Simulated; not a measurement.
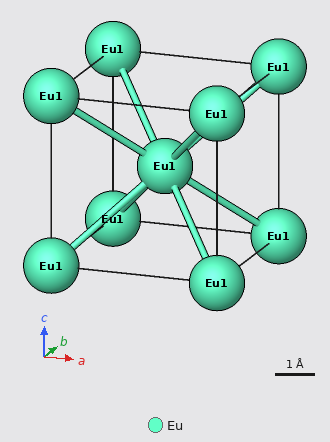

*The input geometry (ball-and-stick view of the cell 2 times as large as that of the calculation, set on its symmetry axes, seen slightly off an axis; atoms are numbered from 1 in the order of the input).*

# Single-point calculation, with input and output: Eu

The run: single-point calculation of Eu (Im-3m, 1 atom in the cell). Method and program: DFT PBE, scalar-relativistic, plane waves, PAW, spin-polarised.

Figures and captions count atoms from 1; the log counts them from 0 in places.

**Input**
```yaml
crystal:
  lattice:
    - [-2.305000149, 2.305000149, 2.305000149]
    - [2.305000149, -2.305000149, 2.305000149]
    - [2.305000149, 2.305000149, -2.305000149]
  atoms:
    - { symbol: Eu, position: [0.0, 0.0, 0.0], spin: 7.0 }
basis:
  ecutwfc: 420
kpoints:
  mp_grid: { grid: [6, 6, 6] }
hamiltonian:
  xc: pbe
scf:
  occupations: { method: gaussian, width: 0.1 }
  lower_state_search: "off"
output:
  forces: true
  stress: true
  eigenvalues: true
  populations: true
magnetization:
  spin_polarized: true
```

Hardware: 4 threads of Arm Neoverse V2, 24 GiB of memory available, shared host.

Run as:
```bash
dft run input.yaml --threads 4 --pin off --max-ram 10240MiB --backend cpu --events-out ev --progress --plain --runs-dir out
```

**Output**
```
Eu: projections on atomic orbitals take those of the free atom [Kr 4d10] 4f7 5s2 5p6 5d0 6s2, of charge +0.00 (hamiltonian.pseudopotentials.projection_atoms); the dataset's partial waves leave at most 1.0e-3 of an orbital's norm unspanned inside its sphere
Engine: dft, aarch64-unknown-linux-gnu
Pseudopotentials: kind: paw
Pseudopotential: Eu, paw, valence charge 17, recommended cutoff 420 eV (normal), Eu.paw
Functional definition: PBE
  parameter kappa = 0.804
  parameter beta = 0.06672455060314922
  exchange = pbe_x(kappa = kappa, mu = beta*pi^2/3)
  correlation = pbe_c(beta = beta)
Crystal: 1 atoms, lattice volume = 48.986 Å³
Basis set: ecut = 420 eV, 959 PW (Γ), exchange–correlation on 54×54×54 points (8 copies of the dense FFT grid, shifted against one another)
Bands: 16, of which v1, the nominal top of the filled ones, is band 9 counted from 1 (8 counted from 0)
Symmetry: 48 space group operations
Space group: Im-3m (ITA 229), of the structure as read, at distance tolerance 3.7e-5 Å
Magnetic group: BNS 229.140 (UNI 1642), of the structure as read, at distance tolerance 3.7e-5 Å
k-points: 16 of 216
Non-local potential: Eu, projectors of the file, l = 0: 3, l = 1: 2, l = 2: 2, l = 3: 3
PAW form: soft (Blöchl's): semilocal exchange-correlation on the pseudo side does not see the compensation charge
PAW one-centre angular grid: Eu, 590 points (default); XC on 64 Gauss nodes
Initial density: superposition of atomic densities (chi_scale 0.1, normalization cell)
Starting moments: Σ|m| = 7 μB on 1 of 1 site
Initial wavefunctions: pseudopotential atomic-orbital guess
Functional: x = pbe(κ = 0.804, μ = 0.2195149727645171), c = pbe(β = 0.06672455060314922)
SCF iter   1: F=—  HF=-8764.617843 eV  |F-HF|=—  |Δ(HF+E_count)|=         —  Δρ=2.96e-1 (↑2.96e-1 ↓2.19e-1)  dr2=2.72e0  dr2_m=2.98e1  M=7.932 μB ∫|m|=7.932 μB  β_m=1.00  ethr=3.10e-3  ⟨swp⟩=5.0  Hψ=2246  notcnv=0
preconditioner: auto → Kerker (q_TF=auto, 2.287 Å⁻¹)  [metal: Δε(μ)=0.011 eV  Ē_g=3.785 eV  σ=0.100 eV  W_gap=0.06  n_scr=12 (ndim 8)  ℏωp=15.9 eV  f_vac=0.000  D(μ)=3.46/eV (n_scr^D=42)]
spin=Collinear: Kerker preconditioning applied to the charge; magnetization (m = ρ↑ − ρ↓) channel mixes plain (no charge-response kernel on spin).
SCF iter   2: F=—  HF=-8757.765324 eV  |F-HF|=—  |Δ(HF+E_count)|=    6.85e0  Δρ=4.98e-2 (↑4.98e-2 ↓2.10e-2)  dr2=4.58e-1  dr2_m=5.33e-1  M=7.668 μB ∫|m|=7.668 μB  β_m=1.00  ethr=3.10e-3  ⟨swp⟩=3.2  Hψ=1536  notcnv=0  defer=32
SCF iter   3: F=—  HF=-8760.800298 eV  |F-HF|=—  |Δ(HF+E_count)|=    3.03e0  Δρ=8.05e-3 (↑8.05e-3 ↓3.93e-3)  dr2=4.50e-2  dr2_m=6.11e-3  M=7.557 μB ∫|m|=7.557 μB  β_m=1.00  ethr=2.69e-3  ⟨swp⟩=3.2  Hψ=1253  notcnv=0  defer=29
SCF iter   4: F=—  HF=-8763.467389 eV  |F-HF|=—  |Δ(HF+E_count)|=    2.67e0  Δρ=4.70e-3 (↑2.70e-3 ↓4.70e-3)  dr2=1.09e-2  dr2_m=5.13e-3  M=7.529 μB ∫|m|=7.529 μB  β_m=0.30  ethr=2.65e-4  ⟨swp⟩=2.6  Hψ=1061  notcnv=0  defer=27
SCF iter   5: F=—  HF=-8765.069292 eV  |F-HF|=—  |Δ(HF+E_count)|=    1.60e0  Δρ=1.13e-2 (↑1.13e-2 ↓5.19e-3)  dr2=1.71e-2  dr2_m=2.82e-2  M=7.505 μB ∫|m|=7.505 μB  β_m=0.30  ethr=6.41e-5  ⟨swp⟩=3.1  Hψ=1099  notcnv=0  defer=26
SCF iter   6: F=—  HF=-8765.819028 eV  |F-HF|=—  |Δ(HF+E_count)|=   7.50e-1  Δρ=8.89e-3 (↑8.89e-3 ↓6.48e-3)  dr2=7.83e-2  dr2_m=6.08e-3  M=7.523 μB ∫|m|=7.523 μB  β_m=1.00  ethr=6.41e-5  ⟨swp⟩=2.6  Hψ=1180  notcnv=0  defer=25
SCF iter   7: F=—  HF=-8766.166622 eV  |F-HF|=—  |Δ(HF+E_count)|=   3.48e-1  Δρ=1.28e-2 (↑1.28e-2 ↓1.61e-3)  dr2=5.53e-2  dr2_m=2.25e-2  M=7.456 μB ∫|m|=7.456 μB  β_m=0.30  ethr=6.41e-5  ⟨swp⟩=2.7  Hψ=1134  notcnv=0  defer=25
SCF iter   8: F=—  HF=-8766.304621 eV  |F-HF|=—  |Δ(HF+E_count)|=   1.38e-1  Δρ=3.67e-3 (↑3.67e-3 ↓1.79e-3)  dr2=1.04e-2  dr2_m=8.64e-4  M=7.498 μB ∫|m|=7.498 μB  β_m=1.00  ethr=6.41e-5  ⟨swp⟩=2.3  Hψ=1034  notcnv=0  defer=25
SCF iter   9: F=—  HF=-8766.374469 eV  |F-HF|=—  |Δ(HF+E_count)|=   6.98e-2  Δρ=4.85e-3 (↑4.85e-3 ↓5.49e-4)  dr2=8.31e-3  dr2_m=3.18e-3  M=7.477 μB ∫|m|=7.477 μB  β_m=0.30  ethr=6.11e-5  ⟨swp⟩=2.9  Hψ=937  notcnv=0  defer=25
SCF iter  10: F=—  HF=-8766.403639 eV  |F-HF|=—  |Δ(HF+E_count)|=   2.92e-2  Δρ=1.46e-3 (↑1.46e-3 ↓3.69e-4)  dr2=6.37e-4  dr2_m=3.49e-4  M=7.486 μB ∫|m|=7.486 μB  β_m=1.00  ethr=4.89e-5  ⟨swp⟩=2.2  Hψ=782  notcnv=0  defer=25
SCF iter  11: F=—  HF=-8766.420693 eV  |F-HF|=—  |Δ(HF+E_count)|=   1.71e-2  Δρ=3.19e-4 (↑3.19e-4 ↓3.06e-4)  dr2=4.15e-7  dr2_m=4.35e-5  M=7.493 μB ∫|m|=7.493 μB  β_m=1.00  ethr=3.75e-6  ⟨swp⟩=2.1  Hψ=768  notcnv=0  defer=25
SCF iter  12: F=—  HF=-8766.427011 eV  |F-HF|=—  |Δ(HF+E_count)|=   6.32e-3  Δρ=1.12e-4 (↑8.54e-5 ↓1.12e-4)  dr2=1.00e-5  dr2_m=1.73e-6  M=7.494 μB ∫|m|=7.494 μB  β_m=1.00  ethr=2.44e-9  ⟨swp⟩=3.1  Hψ=1050  notcnv=0  defer=24
SCF iter  13: F=—  HF=-8766.430834 eV  |F-HF|=—  |Δ(HF+E_count)|=   3.82e-3  Δρ=1.18e-3 (↑1.18e-3 ↓7.05e-5)  dr2=5.31e-4  dr2_m=1.71e-4  M=7.492 μB ∫|m|=7.492 μB  β_m=0.30  ethr=2.44e-9  ⟨swp⟩=3.0  Hψ=1208  notcnv=0  defer=24
SCF iter  14: F=—  HF=-8766.432575 eV  |F-HF|=—  |Δ(HF+E_count)|=   1.74e-3  Δρ=2.70e-4 (↑2.70e-4 ↓7.32e-5)  dr2=4.13e-5  dr2_m=6.66e-6  M=7.495 μB ∫|m|=7.495 μB  β_m=1.00  ethr=2.44e-9  ⟨swp⟩=3.2  Hψ=1063  notcnv=0  defer=25
SCF iter  15: F=—  HF=-8766.433553 eV  |F-HF|=—  |Δ(HF+E_count)|=   9.78e-4  Δρ=9.66e-5 (↑9.66e-5 ↓6.69e-5)  dr2=9.74e-6  dr2_m=5.80e-7  M=7.494 μB ∫|m|=7.494 μB  β_m=0.30  ethr=2.44e-9  ⟨swp⟩=3.0  Hψ=945  notcnv=0  defer=25
Mixer restart at iter 15: flushing history
spin-set hold released at iteration 15 (site moments' squared step at or under half its running peak, from the soft ceiling on): the magnetisation degrees of freedom join the quasi-Newton model from the next iteration; the mixer history was flushed
SCF iter  16: F=—  HF=-8766.434010 eV  |F-HF|=—  |Δ(HF+E_count)|=   4.57e-4  Δρ=7.67e-5 (↑6.56e-5 ↓7.67e-5)  dr2=1.81e-7  dr2_m=2.26e-6  M=7.493 μB ∫|m|=7.493 μB  β_m=0.59  ethr=2.44e-9  ⟨swp⟩=3.0  Hψ=883  notcnv=0  defer=25
SCF iter  17: F=—  HF=-8766.434484 eV  |F-HF|=—  |Δ(HF+E_count)|=   4.74e-4  Δρ=3.47e-4 (↑3.47e-4 ↓5.59e-5)  dr2=6.48e-5  dr2_m=1.03e-5  M=7.494 μB ∫|m|=7.494 μB  β_m=0.45  ethr=1.06e-9  ⟨swp⟩=3.0  Hψ=1049  notcnv=0  defer=25
SCF iter  18: F=—  HF=-8766.434479 eV  |F-HF|=—  |Δ(HF+E_count)|=   4.67e-6  Δρ=1.35e-4 (↑1.35e-4 ↓4.47e-5)  dr2=3.28e-6  dr2_m=3.59e-6  M=7.493 μB ∫|m|=7.493 μB  β_m=0.70  ethr=1.06e-9  ⟨swp⟩=2.8  Hψ=984  notcnv=0  defer=25
SCF iter  19: F=—  HF=-8766.434480 eV  |F-HF|=—  |Δ(HF+E_count)|=   4.07e-7  Δρ=9.24e-5 (↑9.24e-5 ↓1.30e-5)  dr2=2.64e-6  dr2_m=1.23e-6  M=7.493 μB ∫|m|=7.493 μB  β_m=0.85  ethr=1.06e-9  ⟨swp⟩=2.3  Hψ=731  notcnv=0  defer=25
iter 20 met the thresholds in force, and the SCF goes on: an eigenvalue changes by 0.51 meV, over its tolerance of 0.50 meV (output.eigenvalues, Limitations)
SCF iter  20: F=-8766.434479 eV  HF=-8766.434479 eV  |F-HF|=6.74e-9  |Δ(HF+E_count)|=   3.41e-7  Δρ=3.19e-6 (↑3.19e-6 ↓7.36e-7)  dr2=4.20e-9  dr2_m=1.46e-9  M=7.493 μB ∫|m|=7.493 μB  β_m=0.71  ethr=5.88e-10  ⟨swp⟩=5.9  Hψ=2347  notcnv=0
SCF iter  21: F=-8766.434479 eV  HF=-8766.434479 eV  |F-HF|=6.11e-10  |Δ(HF+E_count)|=  4.37e-11  Δρ=1.44e-6 (↑1.44e-6 ↓4.71e-7)  dr2=1.14e-9  dr2_m=1.80e-10  M=7.493 μB ∫|m|=7.493 μB  ethr=2.47e-11  ⟨swp⟩=1.5  Hψ=1348  notcnv=0
SCF 1 converged in 21 iterations: F = -8766.434479 eV  dr2 = 1.14e-9
  greatest PAW one-centre occupation: 1.001 electrons in one spin orbital (limit 2), on the Eu atom at site 0 (counted from 0), in its partial waves of l = 0
```

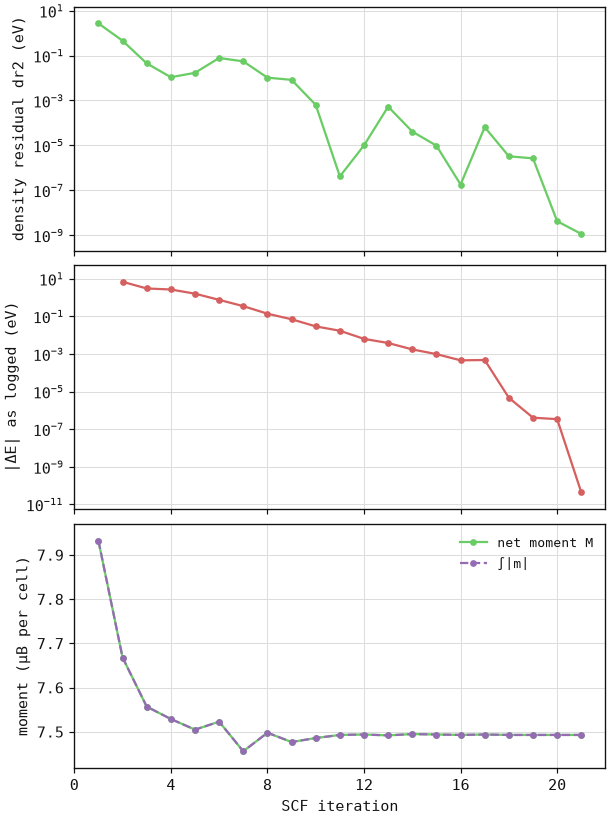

*Convergence of the self-consistent field: density residual dr2, size of the energy change and magnetic moment against the SCF iteration.*

The residual falls unevenly and jumps up by a factor of two or more 4 times on the way down. The net moment goes from 7.9 to 7.5 μB per cell.

```
SCF converged after 21 iterations
an eigenvalue changed by more than its tolerance at an iteration that met the thresholds in force, so the SCF went on 1 time: the last check found none over its tolerance
Magnetization: 7.4932 μB (12.2466 up, 4.7534 down)
Absolute magnetization: 7.4932 μB (∫|ρ↑−ρ↓|, with the PAW one-centre terms)
Spin contamination: 0.0040 ħ² per cell (⟨S²⟩ above its minimum at these occupations)
Per-site moments (μB) at R_I (Å): [(7.156606050244134, 1.6468556649277561)]
Free energy (F): -8766.434479 eV
Harris-Foulkes:  -8766.434479 eV  (|F-HF|=6.11e-10)
Internal energy: -8766.424542 eV  (E = F + TS)
E sigma→0 (E₀):  -8766.429511 eV
Entropy (-TS):   -0.009937 eV (-9.937 meV/atom)
Fermi energy:    7.630115 eV
--- Per-component energies (eV) ---
  E_band       = -72.552818
  E_kinetic    = 347.886081
  E_local      = -2294.853850  (includes V_loc(G=0)·N_el)
  E_nonlocal   = 476.795812
  E_hartree    = 911.232605
  E_xc         = -175.262929
  E_vxc        = -200.241405  (∫ρ·V_xc dr)
  E_paw        = -6389.634401  (= ΣΔE_a)
  E_vpaw       = -224.602718  (= ΣTr[D̂ρ^β])
  E_aug_tail   = -0.000000  (compensation charges beyond the density's cutoff)
  E_ewald      = -1642.587861
  E_smearing   = -0.009937  (= −TS)
  E_closure    = 0.000000  (closes the sum)
  Σ components = -8766.434479   (vs F -8766.434479, Δ=0.00e0)
--- Forces (eV/Å), atoms counted from 1 ---
  atom   1  Eu     0.00000000    -0.00000000    -0.00000000
  max |Σ_I F_I| component: 6.25e-31 eV/Å
--- Stress (GPa, compression-positive) ---
       -1.645095       0.000000      -0.000000
        0.000000      -1.645095       0.000000
        0.000000      -0.000000      -1.645095
  P = ⅓ Tr σ = -1.6451 GPa (-16.451 kbar)
--- Band table (eV; the first three rows and the last of 32) ---
  k-point 0 ↑: bands = ["-34.1217", "-12.7654", "-12.7654", "-12.7654", "3.4242", "7.0669", "7.0669", "7.0669", "7.1835", "7.1835", "7.1835", "7.2184", "9.3117", "9.3117", "9.3117", "10.7602"]
  k-point 1 ↑: bands = ["-34.1174", "-12.8343", "-12.7880", "-12.7654", "3.9552", "7.0660", "7.0727", "7.0843", "7.1611", "7.1614", "7.1742", "7.1975", "8.9612", "9.0268", "9.8769", "10.4628"]
  k-point 2 ↑: bands = ["-34.1088", "-12.9681", "-12.8330", "-12.7654", "5.2374", "7.0698", "7.0701", "7.1098", "7.1344", "7.1355", "7.1750", "7.1961", "8.2224", "8.3741", "10.6588", "11.0289"]
  k-point 15 ↓: bands = ["-30.9220", "-10.5856", "-10.5856", "-10.5856", "7.6400", "7.6400", "11.3858", "11.3858", "11.3858", "11.6658", "11.9731", "11.9731", "11.9731", "13.1964", "13.1964", "13.1964"]
--- Löwdin populations: 1 site ---
  site symbol       q [e]    m [muB]
     0     Eu     16.9586     7.4715
  spilling = 0.002436 (of n_electrons = 17.000000)
```

**File populations.tsv**
```
# site	symbol	l	j	q_up	q_dn
# orbitals = lowdin
# n_electrons = 17.000000
# spilling = 0.002436
# projection_atom_Eu: [Kr 4d10] 4f7 5s2 5p6 5d0 6s2
0	Eu	0_5S	-	0.974639	0.976721
0	Eu	0_6S	-	0.428922	0.395275
0	Eu	1_5P	-	2.988009	2.974759
0	Eu	2_5D	-	0.929224	0.394895
0	Eu	3_4F	-	6.894264	0.001875
```

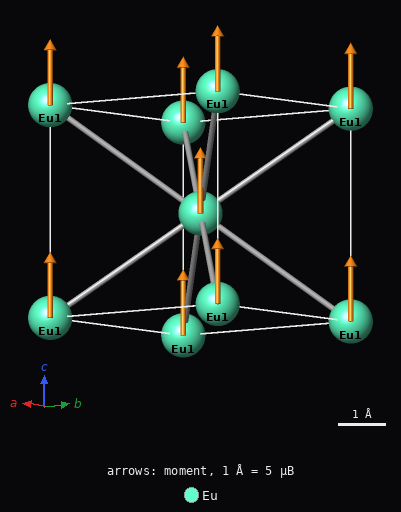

*Magnetic moments of the sites as orange arrows (ball-and-stick view of the cell 2 times as large as that of the calculation, set on its symmetry axes, seen at an oblique angle; atoms are numbered from 1 in the order of the input); small moments hardly show. The run is collinear, so the axis drawn is arbitrary.*

Site moments: Eu1 (7.16 μB). They are counted near the atoms and needn't add up to the moment of the cell.

**Results in brief**

- outcome: converged
- space group (tolerance 0.01 Å): Im-3m (229)
- electrons treated: 17
- free energy: −8766.4345 eV
- Fermi energy: 7.630 eV
- gap on the k-point mesh: none (metallic)
- net moment of the cell: 7.49 μB
- integrated absolute moment: 7.49 μB
- pressure: −1.65 GPa
- largest force (length of the vector): under 0.001 eV/Å
- wall time: 1.1 s (CPU time 3.4 s)
- peak memory: 0.3 GiB

**Remarks**

The electronic state found may not be the lowest one.
